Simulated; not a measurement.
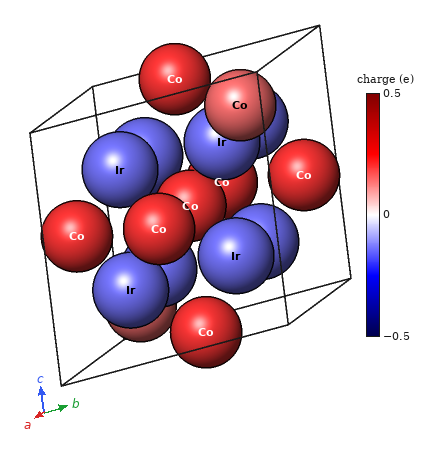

The crystal in a spheres-only representation, seen slightly off an axis. The wireframe shows the simulation cell. The atoms of this Co3Ir4 cell are coloured by their Bader charge.

Computational set-up: DFT, PAW plane waves, r2SCAN+U, plane waves up to 500 eV, k-points on a 7×7×7 grid, Fermi-Dirac smearing of 0.1 eV, U = 2.14 eV and J = 0.62 eV on Co d, U = 1.50 eV and J = 0.97 eV on Ir d, no spin polarisation (a spin-restricted run, not always the ground state). The pressure of the cell is 59 GPa.

What do the colours say about charge transfer?

Answer. Most positive: Co; most negative: Ir. Charges: about Co +0.1 to +0.2 e; Ir -0.1 e. Little charge moves, as in a metallic or covalent solid.

About the cell: it is a generated cell, made by putting these elements into a known structure type (the compound may or may not exist in this form), and it is unrelaxed. It was run through an electronic-structure code as a DFT input.

At this level of theory the cell isn't at rest (compressed, at 59 GPa and force components up to 2.3 eV/Å), so its distances can differ from those at equilibrium, the more so the softer the solid.

The run behind this (14 atoms in its input) took 4.8 min (wall time) on one thread (processor not recorded). The program was a development build.
